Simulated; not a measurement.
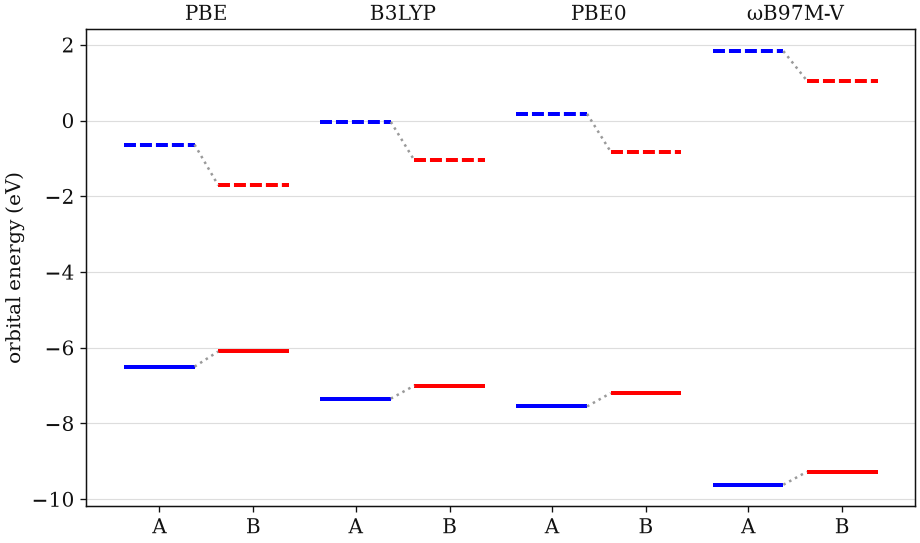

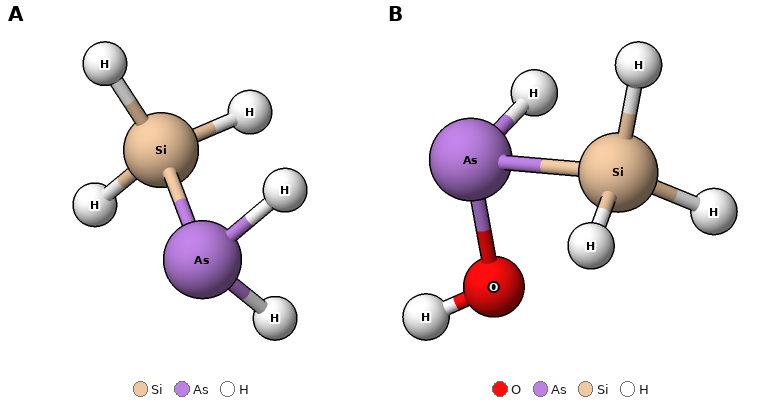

One change: A, SiAsH₅ (SMILES [SiH3][AsH2]), becomes B, SiAsH₅O (SMILES O[AsH][SiH3]). H on As is replaced by OH. HOMO (solid) and LUMO (dashed) computed in def2-TZVPP at PBE0-D4/def2-TZVP geometries, both minima by their frequencies, gas phase. Empty levels above zero depend strongly on the basis.

What does the change do to HOMO and LUMO?

Answer. PBE: the HOMO rises by 0.40 eV, the LUMO falls by 1.07 eV, and the separation goes from 5.86 to 4.39 eV. B3LYP: the HOMO rises by 0.34 eV, the LUMO falls by 1.02 eV, and the separation goes from 7.31 to 5.95 eV. PBE0: the HOMO rises by 0.35 eV, the LUMO falls by 1.00 eV, and the separation goes from 7.73 to 6.38 eV. ωB97M-V: the HOMO rises by 0.34 eV, the LUMO falls by 0.78 eV, and the separation goes from 11.45 to 10.33 eV.

Do the functionals agree on the effect?

Answer. They agree on the direction for both levels; the HOMO shift lies between 0.34 and 0.40 eV and the LUMO shift between −1.07 and −0.78 eV, while the separations themselves differ by up to 5.9 eV between functionals.
